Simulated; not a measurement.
# CH5FN2Si (charge −1): single-point calculation

- system: CH5FN2Si, charge −1, multiplicity 2
- method: UKS M06-2X-d3bj/aug-cc-pVTZ

The geometry comes from this level: PBE0-D4/def2-TZVP.

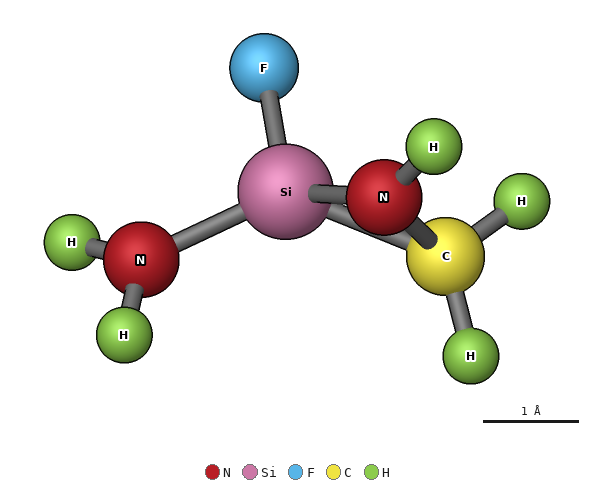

*The structure as given in the input (ball-and-stick view, seen at a tilt).*

Bond lengths as drawn: C–H 1.09 Å, C–N 1.52 Å, C–Si 1.82 Å, F–Si 1.59 Å, H–N 1.00 Å and N–Si 1.66 to 1.68 Å.

## Input
```yaml
crystal:
  periodic: [false, false, false]
  atoms:
    - {symbol: N, position_ang: [-1.436109, 0.970103, 0.657524]}
    - {symbol: Si, position_ang: [0.025284, 0.519871, -0.042923]}
    - {symbol: F, position_ang: [0.646232, 1.880342, -0.592589]}
    - {symbol: C, position_ang: [0.590212, -1.023831, -0.816695]}
    - {symbol: N, position_ang: [0.931831, -0.695989, 0.631030]}
    - {symbol: H, position_ang: [-2.000952, 0.322951, 1.178193]}
    - {symbol: H, position_ang: [-1.913450, 1.819467, 0.412173]}
    - {symbol: H, position_ang: [0.005984, -1.934146, -0.943106]}
    - {symbol: H, position_ang: [1.420116, -0.967511, -1.523582]}
    - {symbol: H, position_ang: [1.814050, -0.942359, 1.042975]}
basis:
  gaussian: {orbitals: aug-cc-pVTZ, fitting: {mean_field: def2-universal-jkfit}}
total_charge: -1
magnetization: {spin_polarized: true, initial_magnetization: 1}
hamiltonian: {xc: {name: M06-2X}, dispersion: d3bj}
output: {forces: true}
```

Machine: 4 threads of Intel Xeon, 15 GiB of memory available, shared host.

Launched with:
```bash
dft run in.yaml --threads 4 --pin off --events-out ev --progress --plain --max-ram 10444MiB
```

## Log
```
Error: YAML parse error: error: line 18 column 19: hamiltonian.xc: no functional is named "M06-2X"; the names, which are not case-sensitive, are SVWN5, SPW92, PBE, PBE0, PBEsol, revPBE, revPBE0, RPBE, rPW86-PBE, HSE06, wPBEh, LC-wPBE, HISS, HF, BLYP, B3LYP, B3LYP5, BHLYP, CAM-B3LYP, r2SCAN, r2SCANh, r2SCAN0, r2SCAN50, B97, wB97, wB97X, wB97X-V, B97M-V, wB97M-V, B2PLYP, B2GP-PLYP, PBE0-DH, PBE-QIDH
  --> <input>:18:19
   |
16 | total_charge: -1
17 | magnetization: {spin_polarized: true, initial_magnetization: 1}
18 | hamiltonian: {xc: {name: M06-2X}, dispersion: d3bj}
   |                   ^ hamiltonian.xc: no functional is named "M06-2X"; the names, which are not case-sensitive, are SVWN5, SPW92, PBE, PBE0, PBEsol, revPBE, revPBE0, RPBE, rPW86-PBE, HSE06, wPBEh, LC-wPBE, HISS, HF, BLYP, B3LYP, B3LYP5, BHLYP, CAM-B3LYP, r2SCAN, r2SCANh, r2SCAN0, r2SCAN50, B97, wB97, wB97X, wB97X-V, B97M-V, wB97M-V, B2PLYP, B2GP-PLYP, PBE0-DH, PBE-QIDH
19 | output: {forces: true}
   |
```

## What the run reported

- outcome: refused by the program

## What went wrong

The input was spoiled on purpose: method. The program refused the input: “YAML parse error: error: line 18 column 19: hamiltonian.xc: no functional is named "M06-2X" …”

Timing: the run behind this (10 atoms in its input) lasted 0.05 s of wall time on 4 threads of Intel Xeon 6975P-C. The machine was shared, and the program was a development build.
